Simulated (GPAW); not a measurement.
## Hf2CS2 MXene monolayer: simulated STM images

Wanted: filled- and empty-state images of Hf2CS2 MXene monolayer, with its work function.

Calculated with GPAW 26.7.0; GPAW, PAW setups; layer in a repeated cell with vacuum, relaxation of atoms and in-plane cell, in the first sound run; inputs show where later runs differ.

### Step 1. Set-up

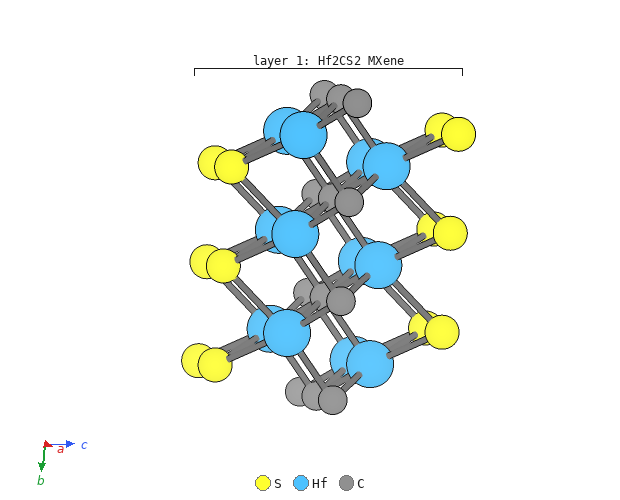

The starting structure, seen from the side, with the c axis across the page (sulfur yellow, hafnium blue, carbon grey). 2×3×1 cells are drawn. Some periodic images of atoms are drawn too.

The cell holds 5 atoms: 2 S, 2 Hf and 1 C. Cell: a = 3.289 Å, b = 3.289 Å, c = 22.220 Å, α = 90.0°, β = 90.0°, γ = 120.0°. Vacuum lies along c.

### Step 2. Relaxation

Forces are removed first; all later runs use this geometry.

File run.py:

```python
import json
import numpy as np
from ase import Atoms
from ase.filters import FrechetCellFilter
from ase.optimize import BFGS
from gpaw import GPAW, PW

slab = Atoms(
    ['S', 'Hf', 'C', 'Hf', 'S'],
    positions=[
        [-0.00000, 1.89891, 8.00000],
        [1.64450, 0.94945, 9.81240],
        [0.00000, 0.00000, 11.11015],
        [-0.00000, 1.89891, 12.40790],
        [1.64450, 0.94945, 14.22030]],
    cell=[[3.289, 0.0, 0.0], [-1.6445, 2.84836, 0.0], [0.0, 0.0, 22.2203]],
    pbc=[True, True, True])

slab.calc = GPAW(mode=PW(600), xc='PBE', kpts={'size': (12, 12, 1), 'gamma': True},
                 occupations={'name': 'fermi-dirac', 'width': 0.05}, nbands='160%',
                 convergence={'density': 1e-05}, maxiter=200,
                 symmetry={'tolerance': 1e-3}, txt='slab.txt')
result = {}
# The in-plane cell is free; stress needs a cell that repeats along all three vectors
path = []
opt = BFGS(FrechetCellFilter(slab, mask=[1, 1, 0, 0, 0, 1]), maxstep=0.2)
opt.attach(lambda: path.append((slab.get_potential_energy(), slab.positions.tolist(), slab.get_forces().tolist())))
result['relaxed'] = bool(opt.run(fmax=0.02, steps=45))
result['path'] = path
result['cell'] = slab.cell.tolist()
print('in-plane lattice', slab.cell.cellpar().round(4)[[0, 1, 5]])
energy = slab.get_potential_energy()
fermi = slab.calc.get_fermi_level()
v = slab.calc.get_electrostatic_potential().mean((0, 1)) - fermi
n = slab.calc.get_pseudo_density().mean((0, 1))
L = slab.cell[2, 2]
z = np.arange(len(v)) * L / len(v)
low, high = slab.positions[:, 2].min(), slab.positions[:, 2].max()
below, above = np.interp([low - 5.8, high + 5.8], z, v)
slopes = [np.interp(x, z, np.gradient(v, z)) for x in (low - 5.8, high + 5.8)]
eps = np.array([[slab.calc.get_eigenvalues(k, s) for k in range(len(slab.calc.get_ibz_k_points()))]
                for s in range(slab.calc.get_number_of_spins())]) - fermi
top, bottom = eps[eps < 0].max(), eps[eps > 0].min()
dipole = slab.get_dipole_moment()[2]
print(f'energy {energy:.4f} eV, Fermi level {fermi:.4f} eV, dipole {dipole:.5f} e A')
print(f'potential 5.8 A off the faces, from the Fermi level: lower {below:.4f} eV, upper {above:.4f} eV')
print(f'slope of the potential there: lower {slopes[0]:.5f}, upper {slopes[1]:.5f} eV/A')
print(f'nearest levels on the mesh: {top:.4f} and {bottom:.4f} eV')
print('magnetic moment', round(slab.get_magnetic_moment(), 3))
result.update(energy=energy, fermi=fermi, dipole=dipole, below=below, above=above, slopes=slopes, edges=[top, bottom],
              z=z.tolist(), v=v.tolist(), n=n.tolist(), positions=slab.positions.tolist(),
              forces=slab.get_forces(apply_constraint=False).tolist(), moments=slab.get_magnetic_moments().tolist())
json.dump(result, open('result.json', 'w'))
```

Run with:

```sh
> OMP_NUM_THREADS=1 OPENBLAS_NUM_THREADS=1 python run.py
```

The program printed:

```text
Step          Energy          fmax
BFGS:    0      -37.902075        2.053551
BFGS:    1      -38.094435        1.385259
BFGS:    2      -38.307866        1.228429
BFGS:    3      -38.355316        0.814918
BFGS:    4      -38.454672        0.543569
BFGS:    5      -38.529280        0.526220
BFGS:    6      -38.552823        0.299276
BFGS:    7      -38.557020        0.153023
BFGS:    8      -38.558844        0.125790
BFGS:    9      -38.560730        0.129399
BFGS:   10      -38.561517        0.059205
BFGS:   11      -38.561642        0.009056
in-plane lattice [  3.4417   3.4417 120.    ]
energy -38.5591 eV, Fermi level -0.9318 eV, dipole -0.00018 e A
potential 5.8 A off the faces, from the Fermi level: lower 6.2098 eV, upper 6.2098 eV
slope of the potential there: lower 0.00004, upper -0.00004 eV/A
nearest levels on the mesh: -0.0637 and 0.1283 eV
magnetic moment 0.0
```

It took 9.9 min on 1 thread of Intel Xeon Platinum 8488C (Sapphire Rapids), shared host; peak memory 0.5 GiB.

This step gave:

```yaml
dipole_along_the_normal: -1.77e-4 e·Å
levels_nearest_the_fermi_level_on_the_mesh: -0.06371, 0.1283 eV from the Fermi level
```

The electrostatic potential energy of an electron (without an applied field's), less the Fermi level, planar mean oscillates, so the rows of the table below give means over windows of 1.76 Å about each position, cut where the curve ends. Its maxima inside the range that stand out by 2 % of the span (Å: eV): 8.9: -5.11, 10.7: -5.19, 11.6: -5.19, 13.3: -5.11. Its minima: 8.3: -14.8, 9.8: -19.0, 11.1: -8.98, 12.4: -19.0, 13.9: -14.8.

Electrostatic potential energy of an electron (without an applied field's), less the Fermi level, planar mean against z; means over each step:

```csv
z (Å),"electrostatic potential energy of an electron (without an applied field's), less the Fermi level, planar mean (eV)"
0.88,6.21
2.64,6.21
4.40,6.21
6.16,6.04
7.92,-4.93
9.68,-11.8
11.44,-8.51
13.20,-11.5
14.96,1.32
16.72,6.19
18.48,6.21
20.24,6.21
22.00,6.21
```

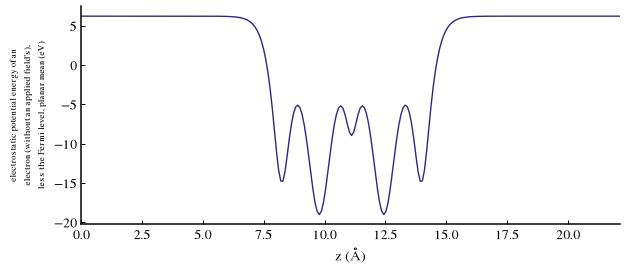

Electrostatic potential energy of an electron (without an applied field's), less the Fermi level, planar mean, plotted against z.

Table of pseudo valence density, planar mean by z:

| z (Å) | pseudo valence density, planar mean (e/Å³) |
| --- | --- |
| 4 | 3.7e-6 |
| 6 | 0.00196 |
| 8 | 0.363 |
| 10 | 0.867 |
| 12 | 0.613 |
| 14 | 0.362 |
| 16 | 0.00412 |
| 18 | 7.3e-6 |

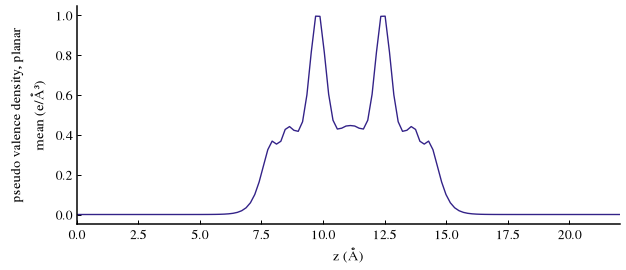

Pseudo valence density, planar mean, plotted against z.

The relaxation lowered the energy of the cell by 0.666 eV (energies extrapolated to zero smearing; the optimiser's log prints free energies). The largest force left on a free atom is 0.0091 eV/Å.

### Step 3. Plane waves, PBE

With the geometry fixed, the planar mean of the potential gives the vacuum level on each side.

This step: GPAW, PAW setups; slab in vacuum (GPAW 26.7.0).

The cell differs from the one that the last finished run ended in (c 22.220 → 21.760 Å).

File run.py:

```python
import json
import numpy as np
from ase import Atoms
from ase.dft.stm import STM
from gpaw import GPAW, PW

slab = Atoms(
    ['S', 'Hf', 'C', 'Hf', 'S'],
    positions=[
        [-0.00000, 1.98705, 8.00000],
        [1.72084, 0.99352, 9.55482],
        [-0.00000, 0.00000, 10.87979],
        [-0.00000, 1.98705, 12.20476],
        [1.72084, 0.99352, 13.75958]],
    cell=[[3.44167, -0.0, 0.0], [-1.72084, 2.98058, 0.0], [0.0, 0.0, 21.7596]],
    pbc=[True, True, False])

slab.calc = GPAW(mode=PW(500), xc='PBE', kpts={'size': (12, 12, 1), 'gamma': True},
                 occupations={'name': 'fermi-dirac', 'width': 0.05}, nbands='160%',
                 convergence={'density': 1e-05}, maxiter=200,
                 poissonsolver={'dipolelayer': 'xy'},
                 symmetry={'tolerance': 1e-3}, txt='slab.txt')
result = {}
energy = slab.get_potential_energy()
fermi = slab.calc.get_fermi_level()
v = slab.calc.get_electrostatic_potential().mean((0, 1)) - fermi
n = slab.calc.get_pseudo_density().mean((0, 1))
L = slab.cell[2, 2]
z = np.arange(len(v)) * L / len(v)
low, high = slab.positions[:, 2].min(), slab.positions[:, 2].max()
below, above = np.interp([low - 5.8, high + 5.8], z, v)
slopes = [np.interp(x, z, np.gradient(v, z)) for x in (low - 5.8, high + 5.8)]
eps = np.array([[slab.calc.get_eigenvalues(k, s) for k in range(len(slab.calc.get_ibz_k_points()))]
                for s in range(slab.calc.get_number_of_spins())]) - fermi
top, bottom = eps[eps < 0].max(), eps[eps > 0].min()
dipole = slab.get_dipole_moment()[2]
print(f'energy {energy:.4f} eV, Fermi level {fermi:.4f} eV, dipole {dipole:.5f} e A')
print(f'potential 5.8 A off the faces, from the Fermi level: lower {below:.4f} eV, upper {above:.4f} eV')
print(f'slope of the potential there: lower {slopes[0]:.5f}, upper {slopes[1]:.5f} eV/A')
print(f'nearest levels on the mesh: {top:.4f} and {bottom:.4f} eV')
print('magnetic moment', round(slab.get_magnetic_moment(), 3))
result.update(energy=energy, fermi=fermi, dipole=dipole, below=below, above=above, slopes=slopes, edges=[top, bottom],
              z=z.tolist(), v=v.tolist(), n=n.tolist(), positions=slab.positions.tolist(),
              forces=slab.get_forces(apply_constraint=False).tolist(), moments=slab.get_magnetic_moments().tolist())

# Images need the states of the whole zone, up to time reversal
slab.calc = slab.calc.fixed_density(symmetry={'point_group': False}, txt='states.txt', nbands='250%',
                                    convergence={'bands': 'CBM+1.3'})
stm = STM(slab)
result['stm'] = []
for bias in [-1.0, 1.0]:
    height = high + 4.0
    current = stm.get_averaged_current(bias, height)
    x, y, h = stm.scan(bias, current)
    i, f = divmod(height / L * stm.ldos.shape[2], 1)
    I = abs((1 - f) * stm.ldos[:, :, int(i)] + f * stm.ldos[:, :, int(i) + 1])
    print(f'bias {bias} V: mean current at 4.0 A {current:.4e}, corrugation {np.ptp(h):.4f} A')
    result['stm'].append(dict(bias=bias, current=current, h=(h - high).tolist(), I=I.tolist()))
json.dump(result, open('result.json', 'w'))
```

The program printed:

```text
energy -38.5467 eV, Fermi level -0.8205 eV, dipole -0.00049 e A
potential 5.8 A off the faces, from the Fermi level: lower 6.2077 eV, upper 6.2132 eV
slope of the potential there: lower 0.00002, upper -0.00002 eV/A
nearest levels on the mesh: -0.0637 and 0.1282 eV
magnetic moment 0.0
bias -1.0 V: mean current at 4.0 A 1.3885e-06, corrugation 0.1640 A
bias 1.0 V: mean current at 4.0 A 4.9237e-07, corrugation 0.3156 A
```

Wall time 4.2 min (1 thread); peak memory 0.78 GiB.

Numbers from this step:

* dipole along the normal: -4.93e-4 e·Å
* levels nearest the Fermi level on the mesh: -0.06368, 0.1282 eV from the Fermi level
* upper work function: 6.213 eV
* lower work function: 6.208 eV
* corrugation -1: 0.1640 Å
* corrugation 1: 0.3156 Å

The electrostatic potential energy of an electron (without an applied field's), less the Fermi level, planar mean oscillates, so the rows of the table below give means over windows of 1.72 Å about each position, cut where the curve ends. Its maxima inside the range that stand out by 2 % of the span (Å: eV): 8.7: -5.16, 10.4: -5.20, 11.3: -5.19, 13.1: -5.16. Its minima: 8.0: -14.8, 9.5: -19.0, 10.9: -8.98, 12.2: -19.0, 13.8: -14.8.

Table of electrostatic potential energy of an electron (without an applied field's), less the Fermi level, planar mean by z; means over each step:

```
z (Å)  electrostatic potential energy of an electron (without an applied field's), less the Fermi level, planar mean (eV)
 0.86                                                                                                                6.21
 2.58                                                                                                                6.21
 4.30                                                                                                                6.21
 6.02                                                                                                                5.98
 7.74                                                                                                               -5.35
 9.46                                                                                                               -11.9
11.18                                                                                                               -8.22
12.90                                                                                                               -11.5
14.62                                                                                                               0.157
16.34                                                                                                                6.18
18.06                                                                                                                6.21
19.78                                                                                                                6.21
21.50                                                                                                                6.21
```

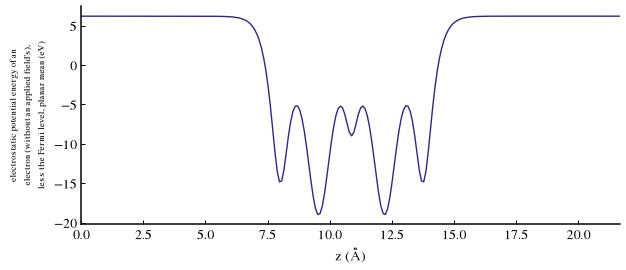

Electrostatic potential energy of an electron (without an applied field's), less the Fermi level, planar mean, plotted against z.

Pseudo valence density, planar mean against z:

| z (Å) | pseudo valence density, planar mean (e/Å³) |
| --- | --- |
| 4 | 7.4e-6 |
| 5 | 1.7e-4 |
| 6 | 0.00418 |
| 7 | 0.103 |
| 8 | 0.357 |
| 9 | 0.512 |
| 10 | 0.608 |
| 11 | 0.445 |
| 12 | 0.880 |
| 13 | 0.424 |
| 14 | 0.362 |
| 15 | 0.0497 |
| 16 | 0.00194 |
| 17 | 8.1e-5 |

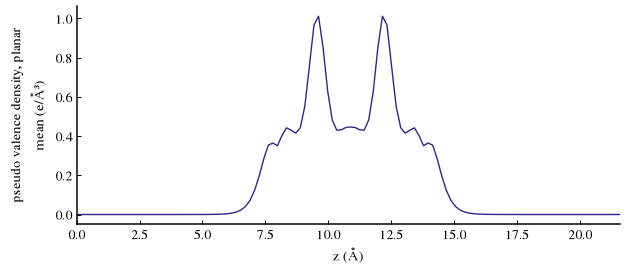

Pseudo valence density, planar mean against z.

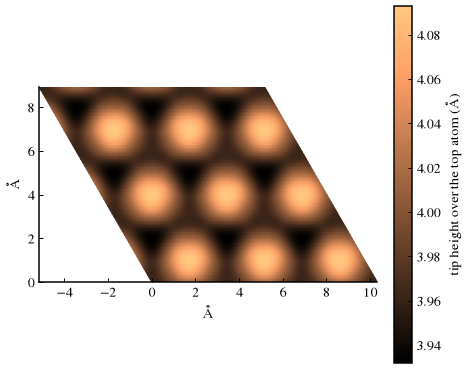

Tip height over the top atom over a1 and a2. Sample bias -1 V, constant current at the mean current 4.0 Å over the top atom. The cell is repeated, with its origin at the lower left corner.

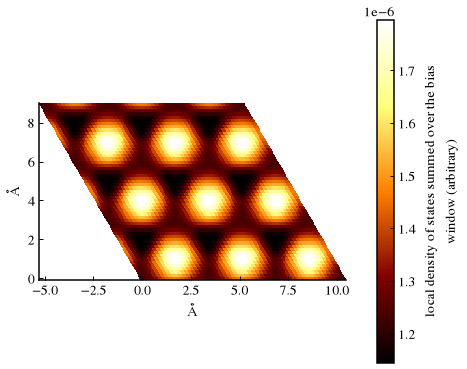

Local density of states summed over the bias window over a1 and a2. Sample bias -1 V, constant height 4.0 Å over the top atom. The cell is repeated, with its origin at the lower left corner.

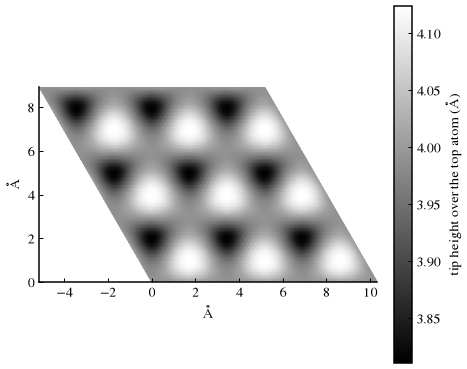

Tip height over the top atom over a1 and a2. Sample bias 1 V, constant current at the mean current 4.0 Å over the top atom. The cell is repeated, with its origin at the lower left corner.

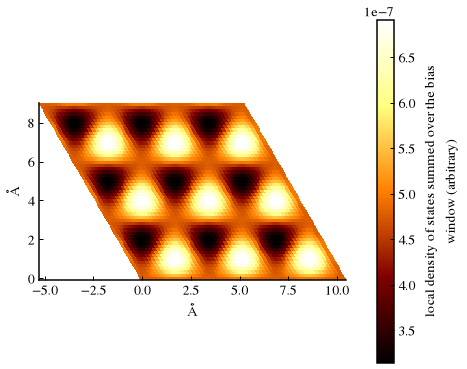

Local density of states summed over the bias window over a1 and a2. Sample bias 1 V, constant height 4.0 Å over the top atom. The cell is repeated, with its origin at the lower left corner.

The potential is flat to 2.2e-5 eV/Å where it is read, so the vacuum is wide enough.

### Step 4. Outcome

```yaml
work_function_upper_and_lower_face: 6.213 and 6.208 eV
dipole_along_the_normal: -4.9e-4 e Å, near the numerical noise
corrugation_at_minus_1_v: 0.164 Å
corrugation_at_1_v: 0.316 Å
```

In words: The corrugation at constant current is largest at 1 V, where the tip height varies by 0.32 Å over the cell. Negative sample bias images filled states, positive bias empty ones. The images are of Tersoff-Hamann type: an s-wave tip, no tip-sample forces, heights closer than in a microscope. The starting lattice was a guess from atomic radii; the relaxation moved it by 5 %. The small printed dipole stands for a step of 8.7 meV from the lower to the upper face, and the probes find 5.5 meV; values this small are near the numerical noise of both. The layer's cell and atoms come from the relaxation; spin-orbit coupling and temperature are left out.

[Logs are printed without paths, hosts, clocks, repeated set-up lines and the standing remarks that a program may print on its own settings, such as how far it seeks lower states.]

[Hosts, paths, dates, database ids (printed as entryN), source tags and the programs' standing remarks are cut or masked in the printed files.]
